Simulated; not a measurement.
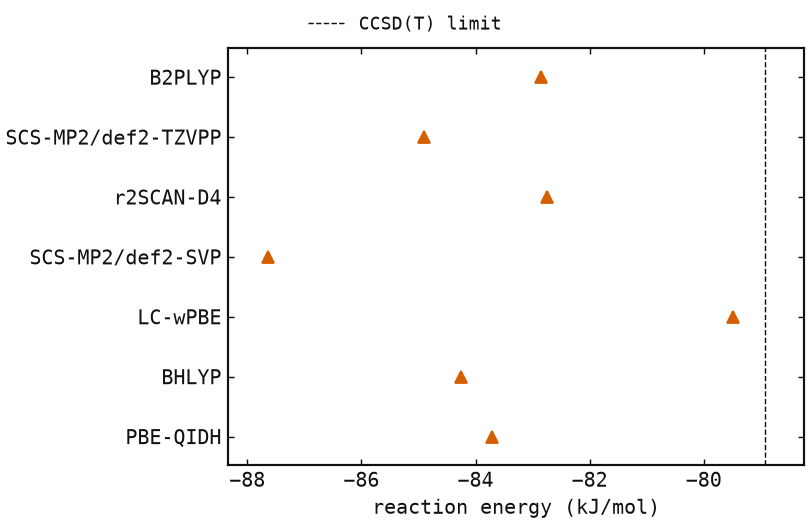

Electronic reaction energy of BSiNH₅Cl (NB[SiH2]Cl) + H₂S (S) → BNH₄S (NBS) + SiH₃Cl ([SiH3]Cl) (SMILES in brackets) at several levels (functionals in def2-TZVPP unless a basis is named), isolated molecules at PBE0-D4 triple-zeta geometries, minima by their frequencies, no zero-point or thermal terms. The line is frozen-core CCSD(T) at the basis limit (MP2 extrapolated from triple and quadruple zeta, plus CCSD(T) less MP2 in a smaller set). B2PLYP and PBE-QIDH hold a correlation term that converges slowly with the basis, so part of the distance to the limit is basis error. No dispersion term is added to B2PLYP, LC-wPBE, BHLYP and PBE-QIDH. The distance of SCS-MP2/def2-TZVPP and SCS-MP2/def2-SVP to the limit includes basis error.

Question: What do zero-point energy and temperature add?

Answer: Zero-point change 3.9 kJ/mol; at 298.15 K and 1 bar the CCSD(T) limit plus thermal terms gives an enthalpy of reaction of −78.1 and a free energy of −75.3 kJ/mol (harmonic PBE0-D4 modes, ideal gas).

Question: What range do the values span, the line included?

Answer: From −87.6 kJ/mol (SCS-MP2/def2-SVP) to −78.9 kJ/mol (CCSD(T) limit).

Known limits of this run: one conformer of each flexible molecule.
